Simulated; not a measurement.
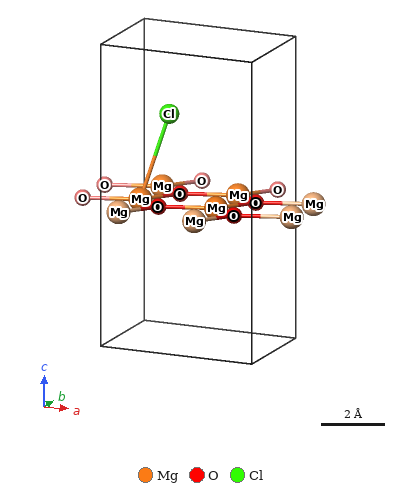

Figure 1. The input geometry (ball-and-stick view of the cell of the calculation, with the vacuum cut short, seen slightly off an axis; neighbours outside the cell are drawn fainter). An atom can appear more than once, as a periodic image.

# Single-point calculation, with input and output: Mg4ClO4 (part 1 of 2)

Mg4ClO4 (slab, 9 atoms in the cell), computed with DFT PBE+D3(BJ), scalar-relativistic, plane waves, PAW, PAW set soft_1, spin-polarised.

Figures and captions count atoms from 1; the log counts them from 0 in places.

### Log
```
Engine: dft, aarch64-unknown-linux-gnu
Pseudopotentials: kind: paw
Pseudopotential: Mg, paw, valence charge 10, recommended cutoff 420 eV (normal), [file]
Pseudopotential: O, paw, valence charge 6, recommended cutoff 420 eV (normal), [file]
Pseudopotential: Cl, paw, valence charge 7, recommended cutoff 420 eV (normal), [file]
Functional definition: PBE
  parameter kappa = 0.804
  parameter beta = 0.06672455060314922
  exchange = pbe_x(kappa = kappa, mu = beta*pi^2/3)
  correlation = pbe_c(beta = beta)
Crystal: 9 atoms, lattice volume = 654.219 Å³
Basis set: ecut = 420 eV, 12611 PW (Γ), exchange–correlation on 90×90×240 points (8 copies of the dense FFT grid, shifted against one another)
Bands: 45, of which v1, the nominal top of the filled ones, is band 36 counted from 1 (35 counted from 0)
Symmetry: 2 space group operations
k-points: 13 of 36 (time reversal used)
Non-local potential: Mg, projectors of the file, l = 0: 3, l = 1: 2, l = 2: 1
Non-local potential: O, projectors of the file, l = 0: 2, l = 1: 2, l = 2: 1
Non-local potential: Cl, projectors of the file, l = 0: 2, l = 1: 2, l = 2: 1
PAW form: soft (Blöchl's): semilocal exchange-correlation on the pseudo side does not see the compensation charge
PAW one-centre angular grid: Mg, 110 points (default); XC on 64 Gauss nodes
PAW one-centre angular grid: O, 110 points (default); XC on 64 Gauss nodes
PAW one-centre angular grid: Cl, 110 points (default); XC on 64 Gauss nodes
Initial density: superposition of atomic densities (neutral atoms: chi_scale 0, normalization atom)
Starting moments: Σ|m| = 1 μB on 1 of 9 sites
Initial wavefunctions: pseudopotential atomic-orbital guess
Functional: x = pbe(κ = 0.804, μ = 0.2195149727645171), c = pbe(β = 0.06672455060314922)
SCF iter   1: F=—  HF=-11065.130094 eV  |F-HF|=—  |Δ(HF+E_count)|=         —  Δρ=3.81e-2 (↑3.75e-2 ↓3.81e-2)  dr2=4.54e1  dr2_m=8.01e-2  M=1.000 μB ∫|m|=1.016 μB  β_m=1.00  ethr=3.10e-3  p=-0.000 e·Å  D=-7.70e-6 V/Å  ΔV_dip=0.00 eV  dr2_dipole=1.11e-2  V_vac-E_F(+/−)=8.35/8.35 eV  ⟨swp⟩=10.8  Hψ=5928  notcnv=0  defer=19
efield: sawtooth ramp at fractional position 0.7903 (placed from the atoms, in the widest stretch of the axis that holds none; the zero of the levels goes with the place), width 0.0400; the density the first Hamiltonian is built on has a dipole p = -0.000 e·Å; the dipole correction subtracts the counter field D = -7.70e-6 V/Å, which shifts the + side's vacuum level by +0.00 eV against the − side's; the planar-averaged density in the ramp window peaks in size at 7.6e-6 e/Å³
preconditioner: auto → LDOS  [metal: Δε(μ)=0.031 eV  Ē_g=11.177 eV  σ=0.050 eV  W_gap=0.33  n_scr=64 (ndim 8)  ℏωp=8.1 eV  f_vac=0.682  D(μ)=17.15/eV (n_scr^D=108)]
spin=Collinear: LDOS preconditioning applied to the charge; magnetization (m = ρ↑ − ρ↓) channel mixes plain (no charge-response kernel on spin).
SCF iter   2: F=—  HF=-11054.191231 eV  |F-HF|=—  |Δ(HF+E_count)|=    1.09e1  Δρ=1.38e-2 (↑1.25e-2 ↓1.38e-2)  dr2=7.94e0  dr2_m=4.20e-2  M=1.000 μB ∫|m|=1.038 μB  β_m=0.30  ethr=3.10e-3  p=-0.493 e·Å  D=-1.36e-1 V/Å  ΔV_dip=2.37 eV  dr2_dipole=1.87e-1  V_vac-E_F(+/−)=8.10/5.72 eV  ⟨swp⟩=4.5  Hψ=2702  notcnv=0  defer=81  κ⁻¹=1.0e0(r=1)
preconditioner: auto → Resta (q_TF=auto, 1.884 Å⁻¹)  ε∞=1.8  [insulator: Δε(μ)=0.293 eV  Ē_g=9.047 eV  σ=0.050 eV  W_gap=1.00  n_scr=64 (ndim 8)  ℏωp=8.1 eV  f_vac=0.690  D(μ)=0.00/eV (n_scr^D=0)  ε∞_Penn≈1.8  vacuum switching on, ρ_ref=5.9e-3 e/Å³]
spin=Collinear: Resta preconditioning applied to the charge; magnetization (m = ρ↑ − ρ↓) channel mixes plain (no charge-response kernel on spin).
SCF iter   3: F=—  HF=-11052.464734 eV  |F-HF|=—  |Δ(HF+E_count)|=    1.73e0  Δρ=1.27e-2 (↑7.66e-3 ↓1.27e-2)  dr2=1.37e0  dr2_m=1.45e-1  M=0.996 μB ∫|m|=1.032 μB  β_m=0.30  ethr=3.10e-3  p=-0.392 e·Å  D=-1.08e-1 V/Å  ΔV_dip=1.89 eV  dr2_dipole=1.62e-2  V_vac-E_F(+/−)=7.82/5.94 eV  ⟨swp⟩=3.4  Hψ=2202  notcnv=0  defer=90  κ⁻¹=1.7e-1(r=2)
SCF iter   4: F=—  HF=-11052.447700 eV  |F-HF|=—  |Δ(HF+E_count)|=   1.70e-2  Δρ=5.75e-3 (↑4.86e-3 ↓5.75e-3)  dr2=1.09e0  dr2_m=1.54e-2  M=1.000 μB ∫|m|=1.050 μB  β_m=1.00  ethr=1.93e-3  p=-0.434 e·Å  D=-1.20e-1 V/Å  ΔV_dip=2.09 eV  dr2_dipole=5.72e-2  V_vac-E_F(+/−)=7.84/5.75 eV  ⟨swp⟩=2.1  Hψ=1606  notcnv=0  defer=90  κ⁻¹=8.8e-3(r=3)
SCF iter   5: F=—  HF=-11052.443549 eV  |F-HF|=—  |Δ(HF+E_count)|=   4.15e-3  Δρ=1.17e-2 (↑2.11e-3 ↓1.17e-2)  dr2=1.97e0  dr2_m=2.29e-1  M=0.877 μB ∫|m|=0.941 μB  β_m=0.30  ethr=1.54e-3  p=-0.303 e·Å  D=-8.38e-2 V/Å  ΔV_dip=1.46 eV  dr2_dipole=2.85e-1  V_vac-E_F(+/−)=7.25/5.79 eV  ⟨swp⟩=3.3  Hψ=1526  notcnv=0  defer=86  κ⁻¹=7.5e-3(r=4)
SCF iter   6: F=—  HF=-11052.518459 eV  |F-HF|=—  |Δ(HF+E_count)|=   7.49e-2  Δρ=1.10e-2 (↑1.07e-3 ↓1.10e-2)  dr2=1.59e0  dr2_m=1.74e-1  M=1.000 μB ∫|m|=1.042 μB  β_m=0.30  ethr=1.54e-3  p=-0.368 e·Å  D=-1.02e-1 V/Å  ΔV_dip=1.77 eV  dr2_dipole=1.81e-1  V_vac-E_F(+/−)=7.27/5.50 eV  ⟨swp⟩=2.1  Hψ=1547  notcnv=0  defer=82  κ⁻¹=2.2e-3(r=5)
SCF iter   7: F=—  HF=-11052.465456 eV  |F-HF|=—  |Δ(HF+E_count)|=   5.30e-2  Δρ=7.66e-3 (↑1.21e-3 ↓7.66e-3)  dr2=6.53e-1  dr2_m=6.71e-2  M=1.000 μB ∫|m|=1.038 μB  β_m=0.30  ethr=1.54e-3  p=-0.444 e·Å  D=-1.23e-1 V/Å  ΔV_dip=2.13 eV  dr2_dipole=6.00e-2  V_vac-E_F(+/−)=7.44/5.30 eV  ⟨swp⟩=2.7  Hψ=1176  notcnv=0  defer=82  κ⁻¹=1.3e-3(r=6)
SCF iter   8: F=—  HF=-11052.520806 eV  |F-HF|=—  |Δ(HF+E_count)|=   5.53e-2  Δρ=8.22e-3 (↑2.08e-3 ↓8.22e-3)  dr2=7.89e-1  dr2_m=5.96e-2  M=1.000 μB ∫|m|=1.043 μB  β_m=0.30  ethr=9.19e-4  p=-0.444 e·Å  D=-1.23e-1 V/Å  ΔV_dip=2.14 eV  dr2_dipole=6.27e-2  V_vac-E_F(+/−)=7.43/5.30 eV  ⟨swp⟩=1.2  Hψ=1290  notcnv=0  defer=82  κ⁻¹=3.0e-5(r=7)
SCF iter   9: F=—  HF=-11052.494816 eV  |F-HF|=—  |Δ(HF+E_count)|=   2.60e-2  Δρ=8.55e-3 (↑2.14e-3 ↓8.55e-3)  dr2=4.54e-1  dr2_m=7.26e-2  M=1.000 μB ∫|m|=1.055 μB  β_m=1.00  ethr=9.19e-4  p=-0.496 e·Å  D=-1.37e-1 V/Å  ΔV_dip=2.39 eV  dr2_dipole=4.11e-5  V_vac-E_F(+/−)=7.60/5.21 eV  ⟨swp⟩=2.2  Hψ=1212  notcnv=0  defer=82  κ⁻¹=2.0e-5(r=8)
SCF iter  10: F=—  HF=-11052.629362 eV  |F-HF|=—  |Δ(HF+E_count)|=   1.35e-1  Δρ=8.13e-3 (↑4.42e-3 ↓8.13e-3)  dr2=8.00e-1  dr2_m=2.96e-2  M=1.000 μB ∫|m|=1.077 μB  β_m=1.00  ethr=6.39e-4  p=-0.513 e·Å  D=-1.42e-1 V/Å  ΔV_dip=2.47 eV  dr2_dipole=2.76e-2  V_vac-E_F(+/−)=7.57/5.11 eV  ⟨swp⟩=2.0  Hψ=1585  notcnv=0  defer=82  κ⁻¹=3.3e-5(r=8)
SCF iter  11: F=—  HF=-11052.675831 eV  |F-HF|=—  |Δ(HF+E_count)|=   4.65e-2  Δρ=7.24e-3 (↑5.97e-3 ↓7.24e-3)  dr2=9.85e-1  dr2_m=4.39e-3  M=1.000 μB ∫|m|=1.080 μB  β_m=1.00  ethr=6.39e-4  p=-0.503 e·Å  D=-1.39e-1 V/Å  ΔV_dip=2.42 eV  dr2_dipole=4.46e-2  V_vac-E_F(+/−)=7.48/5.06 eV  ⟨swp⟩=1.5  Hψ=1362  notcnv=0  defer=83  κ⁻¹=3.0e-5(r=8)
SCF iter  12: F=—  HF=-11052.679080 eV  |F-HF|=—  |Δ(HF+E_count)|=   3.25e-3  Δρ=6.97e-3 (↑6.25e-3 ↓6.97e-3)  dr2=1.09e0  dr2_m=2.42e-3  M=1.000 μB ∫|m|=1.078 μB  β_m=1.20  ethr=6.39e-4  p=-0.516 e·Å  D=-1.43e-1 V/Å  ΔV_dip=2.48 eV  dr2_dipole=6.39e-2  V_vac-E_F(+/−)=7.48/4.99 eV  ⟨swp⟩=1.0  Hψ=1086  notcnv=0  defer=83
Mixer restart at iter 12: flushing history
spin-set hold released at iteration 12 (site moments contracting): the magnetisation degrees of freedom join the quasi-Newton model from the next iteration; the mixer history was flushed
SCF iter  13: F=—  HF=-11052.506354 eV  |F-HF|=—  |Δ(HF+E_count)|=   1.73e-1  Δρ=6.23e-3 (↑4.11e-3 ↓6.23e-3)  dr2=5.33e-1  dr2_m=8.56e-2  M=0.999 μB ∫|m|=1.073 μB  β_m=1.20  ethr=6.39e-4  p=-0.378 e·Å  D=-1.05e-1 V/Å  ΔV_dip=1.82 eV  dr2_dipole=4.71e-2  V_vac-E_F(+/−)=7.16/5.35 eV  ⟨swp⟩=4.0  Hψ=1932  notcnv=0  defer=82  κ⁻¹=1.0e0(r=1)
density mixer auto → broyden: gapped, with many states about μ (density of states about μ 1.71 of a free-electron gas's, 64 screened modes)
SCF iter  14: F=—  HF=-11052.462675 eV  |F-HF|=—  |Δ(HF+E_count)|=   4.37e-2  Δρ=2.49e-3 (↑2.49e-3 ↓2.42e-3)  dr2=1.36e-1  dr2_m=2.14e-3  M=1.000 μB ∫|m|=1.069 μB  β_m=1.20  ethr=6.39e-4  p=-0.446 e·Å  D=-1.23e-1 V/Å  ΔV_dip=2.15 eV  dr2_dipole=5.99e-3  V_vac-E_F(+/−)=7.41/5.26 eV  ⟨swp⟩=2.6  Hψ=1768  notcnv=0  defer=82  κ⁻¹=2.1e-2(r=2)
SCF iter  15: F=—  HF=-11052.432304 eV  |F-HF|=—  |Δ(HF+E_count)|=   3.04e-2  Δρ=2.75e-3 (↑1.07e-3 ↓2.75e-3)  dr2=1.17e-1  dr2_m=6.82e-3  M=1.000 μB ∫|m|=1.072 μB  β_m=1.20  ethr=1.91e-4  p=-0.504 e·Å  D=-1.39e-1 V/Å  ΔV_dip=2.42 eV  dr2_dipole=1.01e-2  V_vac-E_F(+/−)=7.48/5.06 eV  ⟨swp⟩=3.6  Hψ=1771  notcnv=0  defer=84  κ⁻¹=7.8e-3(r=3)
SCF iter  16: F=—  HF=-11052.419232 eV  |F-HF|=—  |Δ(HF+E_count)|=   1.31e-2  Δρ=1.52e-3 (↑3.67e-4 ↓1.52e-3)  dr2=1.38e-2  dr2_m=3.20e-3  M=1.000 μB ∫|m|=1.056 μB  β_m=1.20  ethr=1.65e-4  p=-0.472 e·Å  D=-1.31e-1 V/Å  ΔV_dip=2.27 eV  dr2_dipole=5.58e-4  V_vac-E_F(+/−)=7.42/5.14 eV  ⟨swp⟩=2.1  Hψ=1844  notcnv=0  defer=84  κ⁻¹=1.4e-3(r=4)
SCF iter  17: F=—  HF=-11052.420657 eV  |F-HF|=—  |Δ(HF+E_count)|=   1.42e-3  Δρ=1.19e-3 (↑2.61e-4 ↓1.19e-3)  dr2=8.76e-3  dr2_m=1.96e-3  M=1.000 μB ∫|m|=1.053 μB  β_m=1.20  ethr=1.95e-5  p=-0.477 e·Å  D=-1.32e-1 V/Å  ΔV_dip=2.29 eV  dr2_dipole=4.32e-4  V_vac-E_F(+/−)=7.43/5.14 eV  ⟨swp⟩=1.5  Hψ=1298  notcnv=0  defer=84  κ⁻¹=2.2e-4(r=5)
SCF iter  18: F=—  HF=-11052.421875 eV  |F-HF|=—  |Δ(HF+E_count)|=   1.22e-3  Δρ=5.42e-4 (↑7.88e-5 ↓5.42e-4)  dr2=1.18e-3  dr2_m=4.25e-4  M=1.000 μB ∫|m|=1.053 μB  β_m=1.20  ethr=1.23e-5  p=-0.487 e·Å  D=-1.35e-1 V/Å  ΔV_dip=2.34 eV  dr2_dipole=4.16e-6  V_vac-E_F(+/−)=7.47/5.12 eV  ⟨swp⟩=2.5  Hψ=1439  notcnv=0  defer=84  κ⁻¹=6.4e-5(r=6)
SCF iter  19: F=—  HF=-11052.422089 eV  |F-HF|=—  |Δ(HF+E_count)|=   2.14e-4  Δρ=4.94e-4 (↑6.92e-5 ↓4.94e-4)  dr2=1.22e-3  dr2_m=3.39e-4  M=1.000 μB ∫|m|=1.052 μB  β_m=1.20  ethr=1.66e-6  p=-0.485 e·Å  D=-1.34e-1 V/Å  ΔV_dip=2.34 eV  dr2_dipole=3.56e-5  V_vac-E_F(+/−)=7.47/5.13 eV  ⟨swp⟩=1.7  Hψ=1304  notcnv=0  defer=83  κ⁻¹=1.2e-5(r=7)
SCF iter  20: F=—  HF=-11052.422214 eV  |F-HF|=—  |Δ(HF+E_count)|=   1.25e-4  Δρ=3.84e-4 (↑5.09e-5 ↓3.84e-4)  dr2=6.69e-4  dr2_m=2.08e-4  M=1.000 μB ∫|m|=1.052 μB  β_m=1.20  ethr=1.66e-6  p=-0.487 e·Å  D=-1.35e-1 V/Å  ΔV_dip=2.34 eV  dr2_dipole=1.09e-5  V_vac-E_F(+/−)=7.47/5.13 eV  ⟨swp⟩=1.5  Hψ=1287  notcnv=0  defer=83  κ⁻¹=7.0e-6(r=8)
SCF iter  21: F=—  HF=-11052.422350 eV  |F-HF|=—  |Δ(HF+E_count)|=   1.36e-4  Δρ=1.99e-4 (↑2.32e-5 ↓1.99e-4)  dr2=1.60e-4  dr2_m=6.26e-5  M=1.000 μB ∫|m|=1.052 μB  β_m=1.20  ethr=9.42e-7  p=-0.490 e·Å  D=-1.36e-1 V/Å  ΔV_dip=2.36 eV  dr2_dipole=9.42e-7  V_vac-E_F(+/−)=7.48/5.12 eV  ⟨swp⟩=2.5  Hψ=1629  notcnv=0  defer=83  κ⁻¹=1.5e-5(r=8)
SCF iter  22: F=—  HF=-11052.422392 eV  |F-HF|=—  |Δ(HF+E_count)|=   4.17e-5  Δρ=4.05e-5 (↑2.09e-5 ↓4.05e-5)  dr2=1.23e-5  dr2_m=1.68e-6  M=1.000 μB ∫|m|=1.052 μB  β_m=1.20  ethr=2.26e-7  p=-0.490 e·Å  D=-1.36e-1 V/Å  ΔV_dip=2.36 eV  dr2_dipole=1.28e-7  V_vac-E_F(+/−)=7.49/5.13 eV  ⟨swp⟩=2.5  Hψ=1676  notcnv=0  defer=83  κ⁻¹=2.7e-6(r=8)
SCF iter  23: F=—  HF=-11052.422328 eV  |F-HF|=—  |Δ(HF+E_count)|=   6.45e-5  Δρ=1.76e-5 (↑1.10e-5 ↓1.76e-5)  dr2=4.49e-6  dr2_m=2.62e-7  M=1.000 μB ∫|m|=1.052 μB  β_m=1.20  ethr=1.73e-8  p=-0.490 e·Å  D=-1.36e-1 V/Å  ΔV_dip=2.36 eV  dr2_dipole=5.46e-8  V_vac-E_F(+/−)=7.48/5.12 eV  ⟨swp⟩=2.5  Hψ=1740  notcnv=0  defer=83  κ⁻¹=5.4e-6(r=8)
SCF iter  24: F=—  HF=-11052.422332 eV  |F-HF|=—  |Δ(HF+E_count)|=   4.32e-6  Δρ=1.84e-5 (↑5.41e-6 ↓1.84e-5)  dr2=2.01e-6  dr2_m=3.83e-7  M=1.000 μB ∫|m|=1.052 μB  β_m=1.20  ethr=6.33e-9  p=-0.490 e·Å  D=-1.36e-1 V/Å  ΔV_dip=2.36 eV  dr2_dipole=1.24e-9  V_vac-E_F(+/−)=7.48/5.12 eV  ⟨swp⟩=2.0  Hψ=1502  notcnv=0  defer=83  κ⁻¹=1.3e-4(r=8)
SCF iter  25: F=—  HF=-11052.422333 eV  |F-HF|=—  |Δ(HF+E_count)|=   1.53e-6  Δρ=2.87e-6 (↑2.87e-6 ↓2.77e-6)  dr2=1.52e-7  dr2_m=1.57e-9  M=1.000 μB ∫|m|=1.052 μB  β_m=1.20  ethr=2.83e-9  p=-0.490 e·Å  D=-1.36e-1 V/Å  ΔV_dip=2.36 eV  dr2_dipole=1.30e-9  V_vac-E_F(+/−)=7.48/5.12 eV  ⟨swp⟩=2.5  Hψ=1735  notcnv=0  defer=83  κ⁻¹=7.0e-6(r=8)
SCF iter  26: F=—  HF=-11052.422333 eV  |F-HF|=—  |Δ(HF+E_count)|=   1.10e-7  Δρ=1.16e-6 (↑1.02e-6 ↓1.16e-6)  dr2=1.72e-8  dr2_m=8.30e-10  M=1.000 μB ∫|m|=1.052 μB  β_m=1.20  ethr=1.41e-10  p=-0.490 e·Å  D=-1.36e-1 V/Å  ΔV_dip=2.36 eV  dr2_dipole=3.25e-10  V_vac-E_F(+/−)=7.48/5.12 eV  ⟨swp⟩=17.4  Hψ=6227  notcnv=0  κ⁻¹=1.4e-5(r=8)
SCF iter  27: F=-11052.422333 eV  HF=-11052.422333 eV  |F-HF|=2.06e-9  |Δ(HF+E_count)|=   6.97e-9  Δρ=5.54e-7 (↑3.58e-7 ↓5.54e-7)  dr2=2.30e-9  dr2_m=2.32e-10  M=1.000 μB ∫|m|=1.052 μB  ethr=2.42e-11  p=-0.490 e·Å  D=-1.36e-1 V/Å  ΔV_dip=2.36 eV  dr2_dipole=4.74e-11  V_vac-E_F(+/−)=7.48/5.12 eV  ⟨swp⟩=6.3  Hψ=3481  notcnv=0
SCF 1 converged in 27 iterations: F = -11052.422333 eV  dr2 = 2.30e-9
  greatest PAW one-centre occupation: 1.000 electrons in one spin orbital (limit 2), on the Mg atom at site 1 (counted from 0), in its partial waves of l = 1
```

Run time: a run of the PBE+D3(BJ) single point behind this (9 atoms in its input) took 84 s on one thread of Intel Xeon Platinum 8488C (Sapphire Rapids), with a peak memory of 1 GiB. The command was `dft run input.yaml --threads 1 --pin off --max-ram 3072MiB --backend cpu --events-out ev --progress --plain --runs-dir out`. The host was shared with other jobs. The program was a development build.
